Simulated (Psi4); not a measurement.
**Run report: CuF₂, field calculation**

CuF₂, multiplicity 2, SMILES [F][Cu][F], computed with MP2.5/def2-SVPD, UHF, in an applied electric field (Psi4 1.11).

The geometry comes from this level: GFN2-xTB.

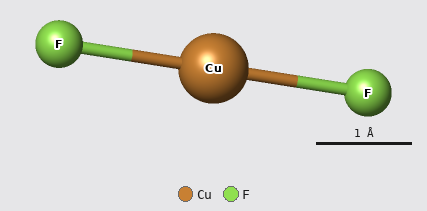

*The structure as given in the input (ball-and-stick view, seen at a tilt). Sticks mark near contacts.*

Bond lengths as drawn: Cu–F 1.70 Å.

Input (run.py)
```python
import psi4

psi4.set_memory('1600 MB')
psi4.set_num_threads(1)
psi4.core.set_output_file('psi4.out', False)

mol = psi4.geometry("""
0 2
Cu     0.000170     0.000100    -0.000210
F     -0.016560    -0.020420     1.700130
F      0.016390     0.020320    -1.699920
symmetry c1
no_reorient
no_com
""")

options = {'basis': 'def2-SVPD', 'reference': 'uhf', 'freeze_core': True, 'mp_type': 'df', 'perturb_h': True, 'perturb_with': 'dipole', 'perturb_dipole': [-0.005, 0.0, 0.0]}
psi4.set_options(options)

e_tot = psi4.energy("mp2.5")
print(f'total energy {e_tot:.8f} hartree = {e_tot * 27.211386:.5f} eV')
```

Machine: 1 thread of AMD EPYC (Zen 3), 24 GiB of memory available, shared host.

Launched with:
```bash
python run.py
```

Output
```
For method 'MP2.5', SCF Algorithm Type (re)set to DISK_DF.

   => Loading Basis Set <=

    Name: DEF2-SVPD
    Role: ORBITAL
    Keyword: BASIS

         ---------------------------------------------------------
                                   SCF
                              UHF Reference
                        1 Threads,   1525 MiB Core
         ---------------------------------------------------------

  ==> Geometry <==

    Molecular point group: c1
    Full point group: C1

    Geometry (in Angstrom), charge = 0, multiplicity = 2:

       Center              X                  Y                   Z               Mass
    ------------   -----------------  -----------------  -----------------  -----------------
         CU           0.000170000000     0.000100000000    -0.000210000000    62.929597720000
         F           -0.016560000000    -0.020420000000     1.700130000000    18.998403162730
         F            0.016390000000     0.020320000000    -1.699920000000    18.998403162730

  Running in c1 symmetry.

  Rotational constants: A = 6172453.98813  B =      0.15347  C =      0.15347 [cm^-1]
  Rotational constants: A = 185045515299.21786  B =   4601.04359  C =   4601.04347 [MHz]
  Nuclear repulsion =  175.072009331701310

  Charge       = 0
  Multiplicity = 2
  Electrons    = 47
  Nalpha       = 24
  Nbeta        = 23

  ==> Algorithm <==

  SCF Algorithm Type is DISK_DF.
  DIIS enabled.
  MOM disabled.
  Fractional occupation disabled.
  Guess Type is SAD.
  Energy threshold   = 1.00e-08
  Density threshold  = 1.00e-08
  Integral threshold = 1.00e-12

  ==> Primary Basis <==

  Basis Set: DEF2-SVPD
    Blend: DEF2-SVPD
    Number of shells: 30
    Number of basis functions: 80
    Number of Cartesian functions: 89
    Spherical Harmonics?: true
    Max angular momentum: 3

   => Loading Basis Set <=

    Name: (DEF2-SVPD AUX)
    Role: JKFIT
    Keyword: DF_BASIS_SCF

  ==> Integral Setup <==

  ==> DiskDFJK: Density-Fitted J/K Matrices <==

    J tasked:                  Yes
    K tasked:                  Yes
    wK tasked:                  No
    Integrals threads:           1
    Memory [MiB]:             1144
    Algorithm:                Core
    Integral Cache:           SAVE
    Schwarz Cutoff:          1E-12
    Fitting Condition:       1E-10

   => Auxiliary Basis Set <=

  Basis Set: (DEF2-SVPD AUX)
    Blend: DEF2-UNIVERSAL-JKFIT
    Number of shells: 108
    Number of basis functions: 418
    Number of Cartesian functions: 563
    Spherical Harmonics?: true
    Max angular momentum: 6

  Perturbing V by -0.005000 mu(x).
  Minimum eigenvalue in the overlap matrix is 3.6564463046E-03.
  Reciprocal condition number of the overlap matrix is 8.7897935725E-04.
    Using symmetric orthogonalization.

  ==> Pre-Iterations <==

  SCF Guess: Superposition of Atomic Densities via on-the-fly atomic UHF (no occupation information).

   -------------------------
    Irrep   Nso     Nmo
   -------------------------
     A         80      80
   -------------------------
    Total      80      80
   -------------------------

  ==> Iterations <==

                           Total Energy        Delta E     RMS |[F,P]|

   @DF-UHF iter SAD: -1833.61508380357463   -1.83362e+03   0.00000e+00
   @DF-UHF iter   1: -1835.40903514068555   -1.79395e+00   2.67349e-02 ADIIS/DIIS
   @DF-UHF iter   2: -1801.79620074555828    3.36128e+01   6.08312e-02 ADIIS/DIIS
   @DF-UHF iter   3: -1837.28588679810605   -3.54897e+01   3.57432e-03 ADIIS/DIIS
   @DF-UHF iter   4: -1837.35068710727137   -6.48003e-02   1.63215e-03 ADIIS/DIIS
   @DF-UHF iter   5: -1837.38440256626586   -3.37155e-02   1.69048e-03 ADIIS/DIIS
   @DF-UHF iter   6: -1837.41105326545721   -2.66507e-02   1.86314e-03 ADIIS/DIIS
   @DF-UHF iter   7: -1837.45173445983210   -4.06812e-02   1.68061e-03 ADIIS/DIIS
   @DF-UHF iter   8: -1837.48089001379526   -2.91556e-02   1.62102e-03 ADIIS/DIIS
   @DF-UHF iter   9: -1837.47947040687723    1.41961e-03   1.06821e-03 ADIIS/DIIS
   @DF-UHF iter  10: -1837.48713632876593   -7.66592e-03   7.19119e-05 DIIS
   @DF-UHF iter  11: -1837.48711830867023    1.80201e-05   1.06270e-04 ADIIS/DIIS
   @DF-UHF iter  12: -1837.48715298456796   -3.46759e-05   4.69395e-05 DIIS
   @DF-UHF iter  13: -1837.48716058586069   -7.60129e-06   1.38488e-05 DIIS
   @DF-UHF iter  14: -1837.48716123846248   -6.52602e-07   1.12399e-06 DIIS
   @DF-UHF iter  15: -1837.48716124977045   -1.13080e-08   8.20988e-07 DIIS
   @DF-UHF iter  16: -1837.48716125375608   -3.98563e-09   1.38350e-07 DIIS
   @DF-UHF iter  17: -1837.48716125390138   -1.45292e-10   5.53222e-08 DIIS
   @DF-UHF iter  18: -1837.48716125391843   -1.70530e-11   2.50026e-08 DIIS
   @DF-UHF iter  19: -1837.48716125392798   -9.54969e-12   2.40206e-08 DIIS
   @DF-UHF iter  20: -1837.48716125392866   -6.82121e-13   2.41485e-08 DIIS
   @DF-UHF iter  21: -1837.48716125387750    5.11591e-11   2.03655e-08 DIIS
   @DF-UHF iter  22: -1837.48716125376859    1.08912e-10   7.12490e-09 DIIS
  Energy and wave function converged.

  ==> Post-Iterations <==

   @Spin Contamination Metric:   2.733823325E-03
   @S^2 Expected:                7.500000000E-01
   @S^2 Observed:                7.527338233E-01
   @S   Expected:                5.000000000E-01
   @S   Observed:                5.000000000E-01

    Orbital Energies [Eh]
    ---------------------

    Alpha Occupied:

       1A   -329.132358     2A    -41.199733     3A    -36.025185
       4A    -36.018726     5A    -35.981194     6A    -26.243457
       7A    -26.243351     8A     -5.388704     9A     -3.731200
      10A     -3.729855    11A     -3.643856    12A     -1.501697
      13A     -1.487906    14A     -0.927125    15A     -0.868805
      16A     -0.841238    17A     -0.829229    18A     -0.819347
      19A     -0.623479    20A     -0.614458    21A     -0.610202
      22A     -0.600018    23A     -0.594050    24A     -0.584288

    Alpha Virtual:

      25A      0.019397    26A      0.060452    27A      0.062802
      28A      0.099850    29A      0.194153    30A      0.234761
      31A      0.266074    32A      0.271421    33A      0.273134
      34A      0.274995    35A      0.287244    36A      0.360798
      37A      0.363683    38A      0.412415    39A      0.510232
      40A      0.681951    41A      0.681999    42A      0.709490
      43A      0.711428    44A      0.712633    45A      0.750691
      46A      0.758511    47A      0.824080    48A      0.946894
      49A      0.987525    50A      0.990776    51A      1.252192
      52A      1.252403    53A      1.451751    54A      1.471427
      55A      1.746824    56A      1.750396    57A      1.757783
      58A      1.780273    59A      1.934744    60A      1.948115
      61A      2.021732    62A      2.142076    63A      2.272683
      64A      3.735215    65A      3.735246    66A      3.737130
      67A      3.737722    68A      3.737725    69A      3.740742
      70A      3.795613    71A      3.802404    72A      3.805523
      73A      4.135387    74A      6.003127    75A      6.009967
      76A      6.011845    77A      6.035749    78A      6.037890
      79A      6.081778    80A      6.184034

    Beta Occupied:

       1A   -329.131775     2A    -41.158350     3A    -35.970751
       4A    -35.970363     5A    -35.963441     6A    -26.241211
       7A    -26.241097     8A     -5.284898     9A     -3.615065
      10A     -3.559358    11A     -3.557134    12A     -1.495709
      13A     -1.481663    14A     -0.847593    15A     -0.798675
      16A     -0.781053    17A     -0.766227    18A     -0.621092
      19A     -0.608304    20A     -0.602808    21A     -0.593887
      22A     -0.589929    23A     -0.577241

    Beta Virtual:

      24A      0.020478    25A      0.060052    26A      0.063927
      27A      0.099812    28A      0.152123    29A      0.198877
      30A      0.235010    31A      0.272218    32A      0.273251
      33A      0.273885    34A      0.275072    35A      0.287246
      36A      0.362058    37A      0.363553    38A      0.413133
      39A      0.510309    40A      0.682698    41A      0.682759
      42A      0.710718    43A      0.710924    44A      0.717878
      45A      0.760292    46A      0.793807    47A      0.826609
      48A      0.949894    49A      0.988373    50A      0.990302
      51A      1.261882    52A      1.261903    53A      1.477817
      54A      1.535914    55A      1.751289    56A      1.755714
      57A      1.759492    58A      1.788187    59A      1.952131
      60A      1.984020    61A      2.023392    62A      2.144029
      63A      2.275299    64A      3.739622    65A      3.739622
      66A      3.741314    67A      3.741933    68A      3.741996
      69A      3.741997    70A      3.798092    71A      3.806029
      72A      3.806123    73A      4.138503    74A      6.051815
      75A      6.054763    76A      6.102266    77A      6.114158
      78A      6.117716    79A      6.162057    80A      6.238863

    Final Occupation by Irrep:
              A
    DOCC [    23 ]
    SOCC [     1 ]
    NA   [    24 ]
    NB   [    23 ]

  @DF-UHF Final Energy: -1837.48716125376859

   => Energetics <=

    Nuclear Repulsion Energy =            175.0720093317013095
    One-Electron Energy =               -2910.4212555928497750
    Two-Electron Energy =                 897.8620850073798465
    Total Energy =                      -1837.4871612537685905

  UHF NO Occupations:
  HONO-2 :   22  A 1.9997026
  HONO-1 :   23  A 1.9995507
  HONO-0 :   24  A 1.0000000
  LUNO+0 :   25  A 0.0004493
  LUNO+1 :   26  A 0.0002974
  LUNO+2 :   27  A 0.0001711
  LUNO+3 :   28  A 0.0001175

Computation Completed

Properties will be evaluated at   0.000000,   0.000000,   0.000000 [a0]

Properties computed using the SCF density matrix

 Multipole Moments:

 ------------------------------------------------------------------------------------
     Multipole            Electronic (a.u.)      Nuclear  (a.u.)        Total (a.u.)
 ------------------------------------------------------------------------------------

 L = 1.  Multiply by 2.5417464519 to convert [e a0] to [Debye]
 Dipole X            :          0.0630728            0.0064251            0.0694979
 Dipole Y            :         -0.0034153            0.0037795            0.0003641
 Dipole Z            :          0.0065609           -0.0079368           -0.0013759
 Magnitude           :                                                    0.0695125

 ------------------------------------------------------------------------------------

	total time  =          2 seconds =       0.03 minutes
  Constructing Basis Sets for DFOCC...

   => Loading Basis Set <=

    Name: (DEF2-SVPD AUX)
    Role: JKFIT
    Keyword: DF_BASIS_SCF

   => Loading Basis Set <=

    Name: (DEF2-SVPD AUX)
    Role: RIFIT
    Keyword: DF_BASIS_CC

  Module DFOCC Options:
  ----------------------------------------------------------------------------
  ACTIVE                        => (empty)
  BASIS_RELATIVISTIC            => (empty)
  BENCH                         => (empty)
  CC_DIIS_MAX_VECS              => (empty)
  CC_DIIS_MIN_VECS              => (empty)
  CC_LAMBDA                     => (empty)
  CC_MAXITER                    => (empty)
  CC_TYPE                       => (empty)
  CHOLESKY                      => FALSE           !
  CHOLESKY_TOLERANCE            => (empty)
  CI_TYPE                       => (empty)
  COMPUT_S2                     => (empty)
  CUBEPROP_BASIS_FUNCTIONS      => (empty)
  CUBEPROP_FILEPATH             => (empty)
  CUBEPROP_ISOCONTOUR_THRESHOLD => (empty)
  CUBEPROP_ORBITALS             => (empty)
  CUBEPROP_TASKS                => (empty)
  CUBIC_BASIS_TOLERANCE         => (empty)
  CUBIC_BLOCK_MAX_POINTS        => (empty)
  CUBIC_GRID_OVERAGE            => (empty)
  CUBIC_GRID_SPACING            => (empty)
  CUTOFF                        => (empty)
  DDX                           => (empty)
  DEBUG                         => (empty)
  DERTYPE                       => (empty)
  DF_BASIS_CC                   => (empty)
  DIE_IF_NOT_CONVERGED          => (empty)
  DKH_ORDER                     => (empty)
  DOCC                          => (empty)
  DO_DIIS                       => (empty)
  DO_LEVEL_SHIFT                => (empty)
  DO_SCS                        => FALSE           !
  DO_SOS                        => FALSE           !
  E3_SCALE                      => (empty)
  EKT_IP                        => (empty)
  EXTERNAL_POTENTIAL_SYMMETRY   => (empty)
  E_CONVERGENCE                 => 1e-06           !
  FREEZE_CORE                   => 1               !
  FREEZE_CORE_POLICY            => (empty)
  FROZEN_DOCC                   => (empty)
  FROZEN_UOCC                   => (empty)
  HESS_TYPE                     => (empty)
  INTEGRAL_CUTOFF               => (empty)
  INTEGRAL_PACKAGE              => (empty)
  LEVEL_SHIFT                   => (empty)
  LINEQ_SOLVER                  => (empty)
  LITERAL_CFOUR                 => (empty)
  LS_THC_BASIS_TOLERANCE        => (empty)
  LS_THC_DF                     => (empty)
  LS_THC_PRUNING_SCHEME         => (empty)
  LS_THC_RADIAL_POINTS          => (empty)
  LS_THC_SPHERICAL_POINTS       => (empty)
  LS_THC_S_EPSILON              => (empty)
  LS_THC_WEIGHTS_TOLERANCE      => (empty)
  MAT_NUM_COLUMN_PRINT          => (empty)
  MAX_MOGRAD_CONVERGENCE        => (empty)
  MAX_RADIAL_MOMENT             => (empty)
  MBIS_D_CONVERGENCE            => (empty)
  MBIS_MAXITER                  => (empty)
  MBIS_PRUNING_SCHEME           => (empty)
  MBIS_RADIAL_POINTS            => (empty)
  MBIS_SPHERICAL_POINTS         => (empty)
  MOLDEN_WITH_VIRTUAL           => (empty)
  MOLDEN_WRITE                  => (empty)
  MO_DIIS_NUM_VECS              => (empty)
  MO_MAXITER                    => (empty)
  MO_STEP_MAX                   => (empty)
  MP2_AMP_TYPE                  => (empty)
  MP2_OS_SCALE                  => (empty)
  MP2_SOS_SCALE                 => (empty)
  MP2_SOS_SCALE2                => (empty)
  MP2_SS_SCALE                  => (empty)
  MP2_TYPE                      => (empty)
  MP_TYPE                       => DF              !
  NAT_ORBS                      => FALSE           !
  NUM_FROZEN_DOCC               => (empty)
  NUM_FROZEN_UOCC               => (empty)
  NUM_GPUS                      => (empty)
  OCC_ORBS_PRINT                => (empty)
  OEPROP                        => (empty)
  OO_SCALE                      => (empty)
  OPT_METHOD                    => (empty)
  ORBITAL_OPTIMIZER_PACKAGE     => (empty)
  ORB_OPT                       => FALSE           !
  ORB_RESP_SOLVER               => (empty)
  ORTH_TYPE                     => (empty)
  PARENT_SYMMETRY               => (empty)
  PCG_BETA_TYPE                 => (empty)
  PCG_CONVERGENCE               => (empty)
  PCG_MAXITER                   => (empty)
  PCM                           => (empty)
  PE                            => (empty)
  PPL_TYPE                      => (empty)
  PRINT                         => (empty)
  PRINT_NOONS                   => (empty)
  PROPERTIES                    => (empty)
  PROPERTIES_ORIGIN             => (empty)
  PUREAM                        => (empty)
  QCHF                          => (empty)
  QC_MODULE                     => (empty)
  RAS1                          => (empty)
  RAS2                          => (empty)
  RAS3                          => (empty)
  RAS4                          => (empty)
  READ_SCF_3INDEX               => (empty)
  REGULARIZATION                => (empty)
  REG_PARAM                     => (empty)
  RELATIVISTIC                  => (empty)
  REMP_A                        => (empty)
  RESTRICTED_DOCC               => (empty)
  RESTRICTED_UOCC               => (empty)
  RMS_MOGRAD_CONVERGENCE        => (empty)
  R_CONVERGENCE                 => (empty)
  SCF_TYPE                      => DISK_DF         !
  SCREENING                     => (empty)
  SCS_TYPE                      => (empty)
  SOCC                          => (empty)
  SOS_TYPE                      => (empty)
  TRIPLES_IABC_TYPE             => (empty)
  WFN                           => (empty)
  WFN_TYPE                      => DF-OMP2.5       !
  WRITER_FILE_LABEL             => (empty)
  ZORA_BASIS_TOLERANCE          => (empty)
  ZORA_NR_DEBUG                 => (empty)
  ZORA_PRUNING_SCHEME           => (empty)
  ZORA_RADIAL_POINTS            => (empty)
  ZORA_SPHERICAL_POINTS         => (empty)

	For this residual convergence, default PCG convergence is:     1.00e-07
	For this energy convergence, default residual convergence is:     3.16e-07

 ==============================================================================
 ==============================================================================
 ==============================================================================

                    DF-MP2.5

 ==============================================================================
 ==============================================================================
 ==============================================================================

	MO spaces...

	 FC   AOCC   BOCC  AVIR   BVIR   FV
	------------------------------------------
	 11    13    12    56     57     0

	Number of basis functions in the DF-CC basis: 280

	Total memory requirement for DF+CC int:     24.79 MB

	Computing DF-MP2 energy ...
	=======================================================================
	Nuclear Repulsion Energy (a.u.)    :   175.07200933170131
	DF-HF Energy (a.u.)                : -1837.48716125376859
	REF Energy (a.u.)                  : -1837.48716125376859
	Alpha-Alpha Contribution (a.u.)    :    -0.10626060653020
	Alpha-Beta Contribution (a.u.)     :    -0.43774926236783
	Beta-Beta Contribution (a.u.)      :    -0.09417155414962
	Scaled_SS Correlation Energy (a.u.):    -0.06681072022661
	Scaled_OS Correlation Energy (a.u.):    -0.52529911484140
	DF-SCS-MP2 Total Energy (a.u.)     : -1838.07927108883655
	DF-SOS-MP2 Total Energy (a.u.)     : -1838.05623529484683
	DF-SCS(N)-MP2 Total Energy (a.u.)  : -1837.83992185656507
	DF-MP2 Correlation Energy (a.u.)   :    -0.63818142304765
	DF-MP2 Total Energy (a.u.)         : -1838.12534267681622
	=======================================================================

	=======================================================================
	================ MP2.5 FINAL RESULTS ==================================
	=======================================================================
	Nuclear Repulsion Energy (a.u.)    :   175.07200933170131
	SCF Energy (a.u.)                  : -1837.48716125376859
	REF Energy (a.u.)                  : -1837.48716125376859
	Alpha-Alpha Contribution (a.u.)    :    -0.10029274046670
	Alpha-Beta Contribution (a.u.)     :    -0.43624097311420
	Beta-Beta Contribution (a.u.)      :    -0.08866526242960
	DF-MP3 Correlation Energy (a.u.)   :    -0.61221652897348
	DF-MP3 Total Energy (a.u.)         : -1838.09937778274207
	DF-MP2.5 Correlation Energy (a.u.) :    -0.62519897601050
	DF-MP2.5 Total Energy (a.u.)       : -1838.11236022977914
	=======================================================================

	total time  =          2 seconds =       0.03 minutes
```

Standard output
```
total energy -1838.11236023 hartree = -50017.58495 eV
```

Summary

| quantity | value |
| --- | --- |
| outcome | converged |
| total energy | −1838.112360 hartree |
| SCF energy | −1837.487161 hartree |
| MP2 energy | −1838.125343 hartree |
| correlation energy | −0.625199 hartree |
| basis functions | 80 |
| ⟨S²⟩ | 0.753 |
| wall time | 4.8 s |
| peak memory | 0.24 GiB |
